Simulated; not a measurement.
Molecular dynamics, with input and output: C2H6BBr (part 1 of 2)

- system: C2H6BBr
- method: RKS PBE0-D4/def2-SVP

It belongs to a series of runs on one base structure; here: dynamics from the highest image of the converged band. Figures and captions count atoms from 1; the log counts them from 0 in places.

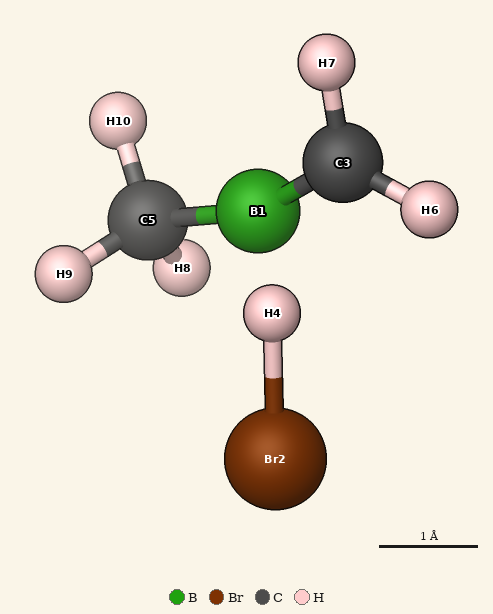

The structure as given in the input (ball-and-stick view, seen at a tilt; atoms are numbered from 1 in the order of the input). Bond lengths as drawn: Br–H 1.58 Å, B–C 1.41 to 1.53 Å and C–H 1.09 to 1.10 Å.

**The input**
```yaml
crystal:
  periodic: [false, false, false]
  atoms:
    - { symbol: B, position_ang: [-0.194726, 0.144801, 0.138546] }
    - { symbol: Br, position_ang: [0.100993, -1.006641, -2.289274] }
    - { symbol: C, position_ang: [-0.334585, 1.449664, -0.390183] }
    - { symbol: H, position_ang: [0.439641, 0.290421, -1.455523] }
    - { symbol: C, position_ang: [0.14931, -1.012965, 1.078102] }
    - { symbol: H, position_ang: [-0.846833, 1.739667, -1.308284] }
    - { symbol: H, position_ang: [0.018831, 2.281786, 0.234637] }
    - { symbol: H, position_ang: [-0.672686, -1.744856, 1.111634] }
    - { symbol: H, position_ang: [1.06985, -1.537285, 0.784104] }
    - { symbol: H, position_ang: [0.270205, -0.604592, 2.096342] }
basis:
  gaussian: { orbitals: def2-SVP }
hamiltonian:
  xc: pbe0
  dispersion: d4
md:
  timestep: 0.5
  n_steps: 156
  ensemble: nve
  temperature: 100.0
  initial_velocities: maxwell_boltzmann
  seed: 8984
```

Machine: 2 threads of Arm Neoverse V2, 24 GiB of memory available, shared host.

Run as:
```bash
dft run input.yaml --threads 2 --pin off --max-ram 3072MiB --backend cpu --events-out ev --progress --plain --runs-dir out
```

**Output**
```
Engine: dft, aarch64-unknown-linux-gnu
Functional definition: PBE0
  parameter a = 0.25
  parameter kappa = 0.804
  parameter beta = 0.06672455060314922
  exchange = (1 - a)*pbe_x(kappa = kappa, mu = beta*pi^2/3) + a*exact_x
  correlation = pbe_c(beta = beta)
1154 factors; integrals over basis functions are off by at most 3.0e-4 eV
mean field evaluation 1: about -72863.2690 eV, gradient 5.5e1 eV
mean field evaluation 2: about -72859.0849 eV, gradient 6.3e1 eV
mean field evaluation 4: about -72870.7048 eV, gradient 3.1e0 eV
mean field evaluation 8: about -72870.7504 eV, gradient 5.3e-2 eV
mean field evaluation 16: about -72870.7504 eV, gradient 1.6e-5 eV
mean field -72870.75036347 eV, -2677.9506822889 hartree, gradient 1.6e-5 eV, S^2 0.000000; 0 other end points of the search recorded, 0 dependent functions left out
the calculation of the forces begins
reference -72870.75039021 eV, -2677.9506832715 hartree; 29, 29 occupied and 75, 75 virtual orbitals, 1154 factors
md step     0: t =     0.00 fs  T =   100.0 K  F+E_penalty+E_count = -72870.91853279 eV  E_kin = 0.103408 eV  conserved = -72870.81512479 eV  (27 SCF iters)
these checks for a lower state are left out or cut short: starts, cluster_reference, orbital_swaps, neighbouring_geometries, increment
1154 factors; integrals over basis functions are off by at most 3.0e-4 eV
mean field -72870.74831412 eV, -2677.9506069766 hartree, gradient 2.3e-5 eV, S^2 0.000000; 0 other end points of the search recorded, 0 dependent functions left out
the calculation of the forces begins
reference -72870.74834084 eV, -2677.9506079587 hartree; 29, 29 occupied and 75, 75 virtual orbitals, 1154 factors
md step     1: t =     0.50 fs  T =    98.0 K  F+E_penalty+E_count = -72870.91645656 eV  E_kin = 0.101353 eV  conserved = -72870.81510398 eV  (31 SCF iters)
[... from here on the SCF iterations and repeated set-up lines of each step are left out, up to the last step ...]
md step     2: t =     1.00 fs  T =    92.3 K  F+E_penalty+E_count = -72870.91047851 eV  E_kin = 0.095453 eV  conserved = -72870.81502548 eV  (31 SCF iters)
md step     3: t =     1.50 fs  T =    84.1 K  F+E_penalty+E_count = -72870.90186638 eV  E_kin = 0.086954 eV  conserved = -72870.81491276 eV  (25 SCF iters)
md step     4: t =     2.00 fs  T =    75.0 K  F+E_penalty+E_count = -72870.89241051 eV  E_kin = 0.077607 eV  conserved = -72870.81480345 eV  (25 SCF iters)
md step     5: t =     2.50 fs  T =    66.8 K  F+E_penalty+E_count = -72870.88383428 eV  E_kin = 0.069099 eV  conserved = -72870.81473541 eV  (25 SCF iters)
md step     6: t =     3.00 fs  T =    60.4 K  F+E_penalty+E_count = -72870.87721782 eV  E_kin = 0.062490 eV  conserved = -72870.81472776 eV  (25 SCF iters)
md step     7: t =     3.50 fs  T =    56.0 K  F+E_penalty+E_count = -72870.87270255 eV  E_kin = 0.057930 eV  conserved = -72870.81477250 eV  (26 SCF iters)
md step     8: t =     4.00 fs  T =    53.0 K  F+E_penalty+E_count = -72870.86961073 eV  E_kin = 0.054771 eV  conserved = -72870.81483953 eV  (26 SCF iters)
md step     9: t =     4.50 fs  T =    50.3 K  F+E_penalty+E_count = -72870.86690387 eV  E_kin = 0.052011 eV  conserved = -72870.81489275 eV  (25 SCF iters)
md step    10: t =     5.00 fs  T =    47.2 K  F+E_penalty+E_count = -72870.86374049 eV  E_kin = 0.048834 eV  conserved = -72870.81490656 eV  (25 SCF iters)
md step    11: t =     5.50 fs  T =    43.5 K  F+E_penalty+E_count = -72870.85987930 eV  E_kin = 0.045005 eV  conserved = -72870.81487459 eV  (24 SCF iters)
md step    12: t =     6.00 fs  T =    39.6 K  F+E_penalty+E_count = -72870.85578907 eV  E_kin = 0.040980 eV  conserved = -72870.81480888 eV  (23 SCF iters)
md step    13: t =     6.50 fs  T =    36.5 K  F+E_penalty+E_count = -72870.85247276 eV  E_kin = 0.037740 eV  conserved = -72870.81473236 eV  (25 SCF iters)
md step    14: t =     7.00 fs  T =    35.2 K  F+E_penalty+E_count = -72870.85111455 eV  E_kin = 0.036445 eV  conserved = -72870.81467002 eV  (25 SCF iters)
md step    15: t =     7.50 fs  T =    36.8 K  F+E_penalty+E_count = -72870.85268593 eV  E_kin = 0.038044 eV  conserved = -72870.81464198 eV  (25 SCF iters)
md step    16: t =     8.00 fs  T =    41.5 K  F+E_penalty+E_count = -72870.85762432 eV  E_kin = 0.042965 eV  conserved = -72870.81465905 eV  (25 SCF iters)
md step    17: t =     8.50 fs  T =    49.3 K  F+E_penalty+E_count = -72870.86565753 eV  E_kin = 0.050937 eV  conserved = -72870.81472093 eV  (25 SCF iters)
md step    18: t =     9.00 fs  T =    59.0 K  F+E_penalty+E_count = -72870.87580595 eV  E_kin = 0.060989 eV  conserved = -72870.81481659 eV  (25 SCF iters)
md step    19: t =     9.50 fs  T =    69.3 K  F+E_penalty+E_count = -72870.88655919 eV  E_kin = 0.071633 eV  conserved = -72870.81492605 eV  (25 SCF iters)
md step    20: t =    10.00 fs  T =    78.5 K  F+E_penalty+E_count = -72870.89619501 eV  E_kin = 0.081171 eV  conserved = -72870.81502422 eV  (26 SCF iters)
md step    21: t =    10.50 fs  T =    85.2 K  F+E_penalty+E_count = -72870.90317794 eV  E_kin = 0.088092 eV  conserved = -72870.81508641 eV  (26 SCF iters)
md step    22: t =    11.00 fs  T =    88.4 K  F+E_penalty+E_count = -72870.90654651 eV  E_kin = 0.091451 eV  conserved = -72870.81509545 eV  (25 SCF iters)
md step    23: t =    11.50 fs  T =    88.1 K  F+E_penalty+E_count = -72870.90617627 eV  E_kin = 0.091127 eV  conserved = -72870.81504880 eV  (25 SCF iters)
md step    24: t =    12.00 fs  T =    85.0 K  F+E_penalty+E_count = -72870.90280982 eV  E_kin = 0.087847 eV  conserved = -72870.81496249 eV  (25 SCF iters)
md step    25: t =    12.50 fs  T =    80.2 K  F+E_penalty+E_count = -72870.89779959 eV  E_kin = 0.082931 eV  conserved = -72870.81486818 eV  (25 SCF iters)
md step    26: t =    13.00 fs  T =    75.3 K  F+E_penalty+E_count = -72870.89261658 eV  E_kin = 0.077816 eV  conserved = -72870.81480095 eV  (25 SCF iters)
md step    27: t =    13.50 fs  T =    71.1 K  F+E_penalty+E_count = -72870.88830770 eV  E_kin = 0.073523 eV  conserved = -72870.81478424 eV  (25 SCF iters)
md step    28: t =    14.00 fs  T =    68.0 K  F+E_penalty+E_count = -72870.88514024 eV  E_kin = 0.070322 eV  conserved = -72870.81481789 eV  (25 SCF iters)
md step    29: t =    14.50 fs  T =    65.5 K  F+E_penalty+E_count = -72870.88260649 eV  E_kin = 0.067728 eV  conserved = -72870.81487800 eV  (25 SCF iters)
md step    30: t =    15.00 fs  T =    62.7 K  F+E_penalty+E_count = -72870.87978227 eV  E_kin = 0.064852 eV  conserved = -72870.81493061 eV  (25 SCF iters)
md step    31: t =    15.50 fs  T =    58.9 K  F+E_penalty+E_count = -72870.87584908 eV  E_kin = 0.060902 eV  conserved = -72870.81494747 eV  (25 SCF iters)
md step    32: t =    16.00 fs  T =    53.8 K  F+E_penalty+E_count = -72870.87053321 eV  E_kin = 0.055616 eV  conserved = -72870.81491749 eV  (25 SCF iters)
md step    33: t =    16.50 fs  T =    47.8 K  F+E_penalty+E_count = -72870.86428505 eV  E_kin = 0.049436 eV  conserved = -72870.81484876 eV  (24 SCF iters)
md step    34: t =    17.00 fs  T =    42.0 K  F+E_penalty+E_count = -72870.85816295 eV  E_kin = 0.043400 eV  conserved = -72870.81476269 eV  (24 SCF iters)
md step    35: t =    17.50 fs  T =    37.5 K  F+E_penalty+E_count = -72870.85350507 eV  E_kin = 0.038820 eV  conserved = -72870.81468523 eV  (24 SCF iters)
md step    36: t =    18.00 fs  T =    35.7 K  F+E_penalty+E_count = -72870.85152434 eV  E_kin = 0.036886 eV  conserved = -72870.81463879 eV  (25 SCF iters)
md step    37: t =    18.50 fs  T =    37.1 K  F+E_penalty+E_count = -72870.85295355 eV  E_kin = 0.038317 eV  conserved = -72870.81463677 eV  (25 SCF iters)
md step    38: t =    19.00 fs  T =    41.7 K  F+E_penalty+E_count = -72870.85782903 eV  E_kin = 0.043147 eV  conserved = -72870.81468196 eV  (25 SCF iters)
md step    39: t =    19.50 fs  T =    49.0 K  F+E_penalty+E_count = -72870.86544981 eV  E_kin = 0.050684 eV  conserved = -72870.81476569 eV  (25 SCF iters)
md step    40: t =    20.00 fs  T =    57.7 K  F+E_penalty+E_count = -72870.87451435 eV  E_kin = 0.059644 eV  conserved = -72870.81487052 eV  (25 SCF iters)
md step    41: t =    20.50 fs  T =    66.2 K  F+E_penalty+E_count = -72870.88340034 eV  E_kin = 0.068427 eV  conserved = -72870.81497339 eV  (31 SCF iters)
md step    42: t =    21.00 fs  T =    73.0 K  F+E_penalty+E_count = -72870.89053334 eV  E_kin = 0.075483 eV  conserved = -72870.81504992 eV  (28 SCF iters)
md step    43: t =    21.50 fs  T =    77.1 K  F+E_penalty+E_count = -72870.89477005 eV  E_kin = 0.079690 eV  conserved = -72870.81508032 eV  (31 SCF iters)
md step    44: t =    22.00 fs  T =    78.0 K  F+E_penalty+E_count = -72870.89570277 eV  E_kin = 0.080647 eV  conserved = -72870.81505580 eV  (31 SCF iters)
md step    45: t =    22.50 fs  T =    76.2 K  F+E_penalty+E_count = -72870.89378478 eV  E_kin = 0.078801 eV  conserved = -72870.81498368 eV  (31 SCF iters)
md step    46: t =    23.00 fs  T =    72.8 K  F+E_penalty+E_count = -72870.89020000 eV  E_kin = 0.075311 eV  conserved = -72870.81488853 eV  (25 SCF iters)
md step    47: t =    23.50 fs  T =    69.3 K  F+E_penalty+E_count = -72870.88647241 eV  E_kin = 0.071668 eV  conserved = -72870.81480480 eV  (25 SCF iters)
md step    48: t =    24.00 fs  T =    66.9 K  F+E_penalty+E_count = -72870.88392933 eV  E_kin = 0.069166 eV  conserved = -72870.81476343 eV  (25 SCF iters)
md step    49: t =    24.50 fs  T =    66.2 K  F+E_penalty+E_count = -72870.88322738 eV  E_kin = 0.068450 eV  conserved = -72870.81477759 eV  (24 SCF iters)
md step    50: t =    25.00 fs  T =    67.0 K  F+E_penalty+E_count = -72870.88415295 eV  E_kin = 0.069316 eV  conserved = -72870.81483694 eV  (24 SCF iters)
md step    51: t =    25.50 fs  T =    68.5 K  F+E_penalty+E_count = -72870.88578331 eV  E_kin = 0.070870 eV  conserved = -72870.81491324 eV  (24 SCF iters)
md step    52: t =    26.00 fs  T =    69.6 K  F+E_penalty+E_count = -72870.88691755 eV  E_kin = 0.071942 eV  conserved = -72870.81497517 eV  (23 SCF iters)
md step    53: t =    26.50 fs  T =    69.2 K  F+E_penalty+E_count = -72870.88656255 eV  E_kin = 0.071561 eV  conserved = -72870.81500152 eV  (24 SCF iters)
md step    54: t =    27.00 fs  T =    67.0 K  F+E_penalty+E_count = -72870.88427100 eV  E_kin = 0.069284 eV  conserved = -72870.81498708 eV  (24 SCF iters)
md step    55: t =    27.50 fs  T =    63.1 K  F+E_penalty+E_count = -72870.88023276 eV  E_kin = 0.065292 eV  conserved = -72870.81494090 eV  (23 SCF iters)
md step    56: t =    28.00 fs  T =    58.3 K  F+E_penalty+E_count = -72870.87514124 eV  E_kin = 0.060261 eV  conserved = -72870.81487994 eV  (24 SCF iters)
md step    57: t =    28.50 fs  T =    53.3 K  F+E_penalty+E_count = -72870.86993000 eV  E_kin = 0.055108 eV  conserved = -72870.81482226 eV  (24 SCF iters)
md step    58: t =    29.00 fs  T =    49.0 K  F+E_penalty+E_count = -72870.86548916 eV  E_kin = 0.050708 eV  conserved = -72870.81478155 eV  (24 SCF iters)
md step    59: t =    29.50 fs  T =    46.1 K  F+E_penalty+E_count = -72870.86244624 eV  E_kin = 0.047681 eV  conserved = -72870.81476494 eV  (25 SCF iters)
md step    60: t =    30.00 fs  T =    44.8 K  F+E_penalty+E_count = -72870.86105333 eV  E_kin = 0.046281 eV  conserved = -72870.81477214 eV  (25 SCF iters)
md step    61: t =    30.50 fs  T =    44.9 K  F+E_penalty+E_count = -72870.86118942 eV  E_kin = 0.046392 eV  conserved = -72870.81479712 eV  (25 SCF iters)
md step    62: t =    31.00 fs  T =    46.1 K  F+E_penalty+E_count = -72870.86245831 eV  E_kin = 0.047629 eV  conserved = -72870.81482966 eV  (25 SCF iters)
md step    63: t =    31.50 fs  T =    47.9 K  F+E_penalty+E_count = -72870.86435255 eV  E_kin = 0.049495 eV  conserved = -72870.81485771 eV  (25 SCF iters)
md step    64: t =    32.00 fs  T =    49.9 K  F+E_penalty+E_count = -72870.86644521 eV  E_kin = 0.051575 eV  conserved = -72870.81487013 eV  (25 SCF iters)
md step    65: t =    32.50 fs  T =    51.9 K  F+E_penalty+E_count = -72870.86856281 eV  E_kin = 0.053702 eV  conserved = -72870.81486031 eV  (28 SCF iters)
md step    66: t =    33.00 fs  T =    54.2 K  F+E_penalty+E_count = -72870.87088162 eV  E_kin = 0.056051 eV  conserved = -72870.81483035 eV  (24 SCF iters)
md step    67: t =    33.50 fs  T =    57.1 K  F+E_penalty+E_count = -72870.87388649 eV  E_kin = 0.059094 eV  conserved = -72870.81479282 eV  (25 SCF iters)
md step    68: t =    34.00 fs  T =    61.3 K  F+E_penalty+E_count = -72870.87816339 eV  E_kin = 0.063394 eV  conserved = -72870.81476939 eV  (24 SCF iters)
md step    69: t =    34.50 fs  T =    67.0 K  F+E_penalty+E_count = -72870.88406476 eV  E_kin = 0.069283 eV  conserved = -72870.81478164 eV  (23 SCF iters)
md step    70: t =    35.00 fs  T =    74.0 K  F+E_penalty+E_count = -72870.89138293 eV  E_kin = 0.076543 eV  conserved = -72870.81483964 eV  (24 SCF iters)
md step    71: t =    35.50 fs  T =    81.5 K  F+E_penalty+E_count = -72870.89920605 eV  E_kin = 0.084273 eV  conserved = -72870.81493353 eV  (25 SCF iters)
md step    72: t =    36.00 fs  T =    88.0 K  F+E_penalty+E_count = -72870.90607407 eV  E_kin = 0.091038 eV  conserved = -72870.81503597 eV  (25 SCF iters)
md step    73: t =    36.50 fs  T =    92.1 K  F+E_penalty+E_count = -72870.91040165 eV  E_kin = 0.095289 eV  conserved = -72870.81511309 eV  (31 SCF iters)
md step    74: t =    37.00 fs  T =    92.7 K  F+E_penalty+E_count = -72870.91099821 eV  E_kin = 0.095859 eV  conserved = -72870.81513893 eV  (31 SCF iters)
md step    75: t =    37.50 fs  T =    89.3 K  F+E_penalty+E_count = -72870.90747070 eV  E_kin = 0.092366 eV  conserved = -72870.81510447 eV  (31 SCF iters)
md step    76: t =    38.00 fs  T =    82.5 K  F+E_penalty+E_count = -72870.90036731 eV  E_kin = 0.085348 eV  conserved = -72870.81501886 eV  (31 SCF iters)
md step    77: t =    38.50 fs  T =    73.6 K  F+E_penalty+E_count = -72870.89103998 eV  E_kin = 0.076136 eV  conserved = -72870.81490422 eV  (24 SCF iters)
md step    78: t =    39.00 fs  T =    64.3 K  F+E_penalty+E_count = -72870.88130085 eV  E_kin = 0.066513 eV  conserved = -72870.81478755 eV  (25 SCF iters)
md step    79: t =    39.50 fs  T =    56.4 K  F+E_penalty+E_count = -72870.87299300 eV  E_kin = 0.058298 eV  conserved = -72870.81469478 eV  (25 SCF iters)
md step    80: t =    40.00 fs  T =    51.2 K  F+E_penalty+E_count = -72870.86758476 eV  E_kin = 0.052940 eV  conserved = -72870.81464427 eV  (25 SCF iters)
md step    81: t =    40.50 fs  T =    49.5 K  F+E_penalty+E_count = -72870.86587798 eV  E_kin = 0.051234 eV  conserved = -72870.81464407 eV  (24 SCF iters)
md step    82: t =    41.00 fs  T =    51.4 K  F+E_penalty+E_count = -72870.86788008 eV  E_kin = 0.053189 eV  conserved = -72870.81469089 eV  (25 SCF iters)
md step    83: t =    41.50 fs  T =    56.2 K  F+E_penalty+E_count = -72870.87285724 eV  E_kin = 0.058086 eV  conserved = -72870.81477111 eV  (25 SCF iters)
md step    84: t =    42.00 fs  T =    62.6 K  F+E_penalty+E_count = -72870.87955099 eV  E_kin = 0.064687 eV  conserved = -72870.81486396 eV  (25 SCF iters)
md step    85: t =    42.50 fs  T =    69.2 K  F+E_penalty+E_count = -72870.88650854 eV  E_kin = 0.071563 eV  conserved = -72870.81494527 eV  (25 SCF iters)
md step    86: t =    43.00 fs  T =    74.9 K  F+E_penalty+E_count = -72870.89245628 eV  E_kin = 0.077461 eV  conserved = -72870.81499484 eV  (25 SCF iters)
md step    87: t =    43.50 fs  T =    78.9 K  F+E_penalty+E_count = -72870.89661931 eV  E_kin = 0.081618 eV  conserved = -72870.81500101 eV  (27 SCF iters)
md step    88: t =    44.00 fs  T =    81.2 K  F+E_penalty+E_count = -72870.89889618 eV  E_kin = 0.083930 eV  conserved = -72870.81496661 eV  (25 SCF iters)
md step    89: t =    44.50 fs  T =    82.1 K  F+E_penalty+E_count = -72870.89980999 eV  E_kin = 0.084901 eV  conserved = -72870.81490914 eV  (26 SCF iters)
md step    90: t =    45.00 fs  T =    82.6 K  F+E_penalty+E_count = -72870.90023242 eV  E_kin = 0.085377 eV  conserved = -72870.81485564 eV  (26 SCF iters)
md step    91: t =    45.50 fs  T =    83.3 K  F+E_penalty+E_count = -72870.90097334 eV  E_kin = 0.086144 eV  conserved = -72870.81482971 eV  (26 SCF iters)
md step    92: t =    46.00 fs  T =    84.7 K  F+E_penalty+E_count = -72870.90242196 eV  E_kin = 0.087582 eV  conserved = -72870.81484009 eV  (25 SCF iters)
md step    93: t =    46.50 fs  T =    86.6 K  F+E_penalty+E_count = -72870.90441373 eV  E_kin = 0.089537 eV  conserved = -72870.81487653 eV  (25 SCF iters)
md step    94: t =    47.00 fs  T =    88.5 K  F+E_penalty+E_count = -72870.90638299 eV  E_kin = 0.091466 eV  conserved = -72870.81491675 eV  (25 SCF iters)
md step    95: t =    47.50 fs  T =    89.7 K  F+E_penalty+E_count = -72870.90769940 eV  E_kin = 0.092760 eV  conserved = -72870.81493925 eV  (25 SCF iters)
md step    96: t =    48.00 fs  T =    90.0 K  F+E_penalty+E_count = -72870.90799610 eV  E_kin = 0.093062 eV  conserved = -72870.81493406 eV  (25 SCF iters)
md step    97: t =    48.50 fs  T =    89.4 K  F+E_penalty+E_count = -72870.90732868 eV  E_kin = 0.092423 eV  conserved = -72870.81490526 eV  (25 SCF iters)
md step    98: t =    49.00 fs  T =    88.2 K  F+E_penalty+E_count = -72870.90612108 eV  E_kin = 0.091255 eV  conserved = -72870.81486627 eV  (25 SCF iters)
md step    99: t =    49.50 fs  T =    87.2 K  F+E_penalty+E_count = -72870.90496488 eV  E_kin = 0.090133 eV  conserved = -72870.81483230 eV  (26 SCF iters)
md step   100: t =    50.00 fs  T =    86.6 K  F+E_penalty+E_count = -72870.90438551 eV  E_kin = 0.089571 eV  conserved = -72870.81481432 eV  (26 SCF iters)
md step   101: t =    50.50 fs  T =    86.9 K  F+E_penalty+E_count = -72870.90466895 eV  E_kin = 0.089852 eV  conserved = -72870.81481653 eV  (25 SCF iters)
md step   102: t =    51.00 fs  T =    88.0 K  F+E_penalty+E_count = -72870.90579052 eV  E_kin = 0.090953 eV  conserved = -72870.81483717 eV  (25 SCF iters)
md step   103: t =    51.50 fs  T =    89.5 K  F+E_penalty+E_count = -72870.90743931 eV  E_kin = 0.092569 eV  conserved = -72870.81487032 eV  (25 SCF iters)
md step   104: t =    52.00 fs  T =    91.1 K  F+E_penalty+E_count = -72870.90911126 eV  E_kin = 0.094204 eV  conserved = -72870.81490741 eV  (25 SCF iters)
md step   105: t =    52.50 fs  T =    92.2 K  F+E_penalty+E_count = -72870.91024513 eV  E_kin = 0.095307 eV  conserved = -72870.81493834 eV  (25 SCF iters)
md step   106: t =    53.00 fs  T =    92.3 K  F+E_penalty+E_count = -72870.91038441 eV  E_kin = 0.095432 eV  conserved = -72870.81495222 eV  (25 SCF iters)
md step   107: t =    53.50 fs  T =    91.3 K  F+E_penalty+E_count = -72870.90934834 eV  E_kin = 0.094409 eV  conserved = -72870.81493957 eV  (25 SCF iters)
md step   108: t =    54.00 fs  T =    89.4 K  F+E_penalty+E_count = -72870.90737617 eV  E_kin = 0.092480 eV  conserved = -72870.81489645 eV  (25 SCF iters)
md step   109: t =    54.50 fs  T =    87.4 K  F+E_penalty+E_count = -72870.90518068 eV  E_kin = 0.090352 eV  conserved = -72870.81482849 eV  (28 SCF iters)
md step   110: t =    55.00 fs  T =    86.2 K  F+E_penalty+E_count = -72870.90384435 eV  E_kin = 0.089090 eV  conserved = -72870.81475466 eV  (25 SCF iters)
md step   111: t =    55.50 fs  T =    86.9 K  F+E_penalty+E_count = -72870.90452470 eV  E_kin = 0.089823 eV  conserved = -72870.81470184 eV  (25 SCF iters)
md step   112: t =    56.00 fs  T =    90.3 K  F+E_penalty+E_count = -72870.90803912 eV  E_kin = 0.093344 eV  conserved = -72870.81469472 eV  (25 SCF iters)
md step   113: t =    56.50 fs  T =    96.5 K  F+E_penalty+E_count = -72870.91448959 eV  E_kin = 0.099746 eV  conserved = -72870.81474313 eV  (26 SCF iters)
md step   114: t =    57.00 fs  T =   104.7 K  F+E_penalty+E_count = -72870.92311620 eV  E_kin = 0.108281 eV  conserved = -72870.81483537 eV  (26 SCF iters)
md step   115: t =    57.50 fs  T =   113.7 K  F+E_penalty+E_count = -72870.93247683 eV  E_kin = 0.117534 eV  conserved = -72870.81494251 eV  (26 SCF iters)
md step   116: t =    58.00 fs  T =   121.7 K  F+E_penalty+E_count = -72870.94088621 eV  E_kin = 0.125854 eV  conserved = -72870.81503190 eV  (26 SCF iters)
```

Timing: the PBE0-D4/def2-SVP dynamics run behind this (10 atoms in its input) needed 5.6 min on 2 threads of Arm Neoverse V2. The machine was shared with other jobs. The program was a development build.
